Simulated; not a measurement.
The calculation's input:

```
crystal:
  periodic: [false, false, false]
  atoms:
    - {symbol: C, position_ang: [-2.333933, -0.775974, 1.549921]}
    - {symbol: Al, position_ang: [-2.168792, -2.336772, 0.471107]}
    - {symbol: Cl, position_ang: [-1.199601, -2.142929, 2.469925]}
    - {symbol: F, position_ang: [-2.238640, -3.480164, -0.678800]}
    - {symbol: H, position_ang: [-1.691737, 0.106136, 1.425488]}
    - {symbol: H, position_ang: [-3.186915, -0.600528, 2.218995]}
basis:
  gaussian:
    orbitals: def2-TZVPD
total_charge: 1
hamiltonian:
  xc: pbe0
output: {forces: true, orbitals: {seedname: orbitals}}
```

Run with:

```sh
dft run input.yaml --threads 1 --pin off --max-ram 2610MiB --events-out events.jsonl --progress --plain --runs-dir runs
```

Geometry: B3LYP-D3(BJ)/def2-SVP.

Computed with an electronic-structure code, isolated molecule in a Gaussian basis; Kohn-Sham density functional theory, functional PBE0.

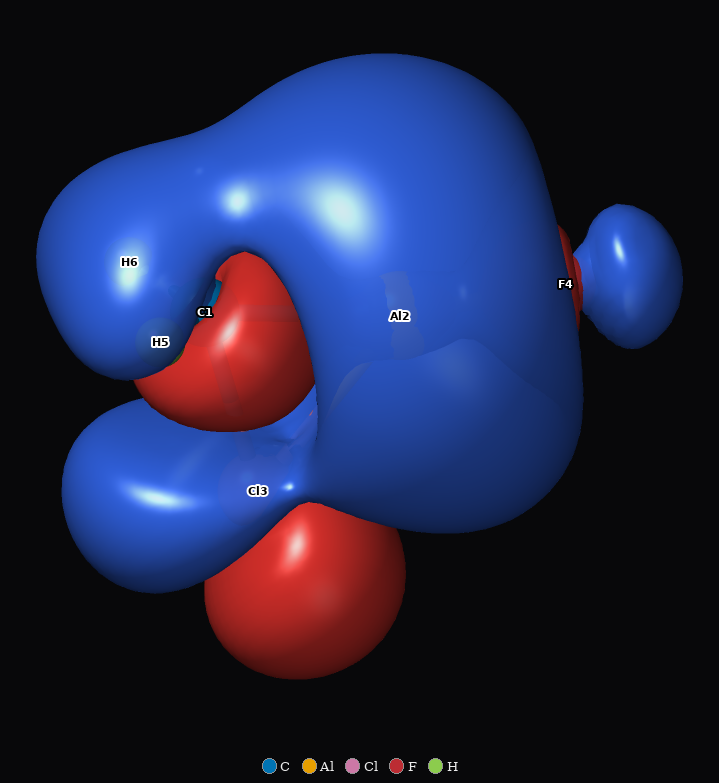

CH2AlClF (charge +1). The LUMO at ±0.05 Å⁻³ᐟ² (blue and red are the two phases), seen at an oblique angle.

Question: Where does this orbital lie, and at what energy?

Answer: It lies mainly on Al2 (about 50 %), Cl3 (about 20 %), C1 (about 20 %) and F4 (about 10 %). Its energy is −7.90 eV.

Timing: the run behind this (6 atoms in its input) needed 4.2 s of wall time on one thread of Intel Xeon 6975P-C (Granite Rapids). The host was shared, so the time is rough. The program was a development build.
